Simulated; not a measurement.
# Structure of LuSb

LuSb (space group P6₃/mmc, No. 194), with a = 4.230 Å and c = 7.151 Å. The picture shows the structure after relaxing cell and atoms with PBEsol.

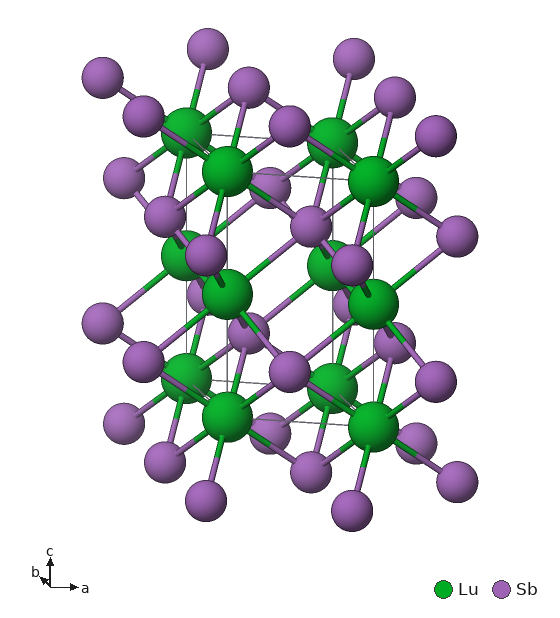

The frame is the conventional cell. Atoms beyond the cell are drawn where they complete the neighbours of those inside.

Each Lu has six Sb neighbours, 3.03 Å away, at the corners of an octahedron. The LuSb₆ octahedra share faces, edges and corners with one another. Each Sb is bound to six Lu. Taken together, the bonds run through the whole crystal in three dimensions.

The conventional cell holds 2 formula units in 110.8 Å³, which makes a density of 8.89 g/cm³. The structure was constructed for the calculation and doesn't come from an experiment.

Cost of the run (cell relaxation, PBEsol, LuSb, 4 atoms, k-mesh 12×12×6, cutoff 420 eV): 86 s of wall time on 2 threads of Arm Neoverse V2, shared host.
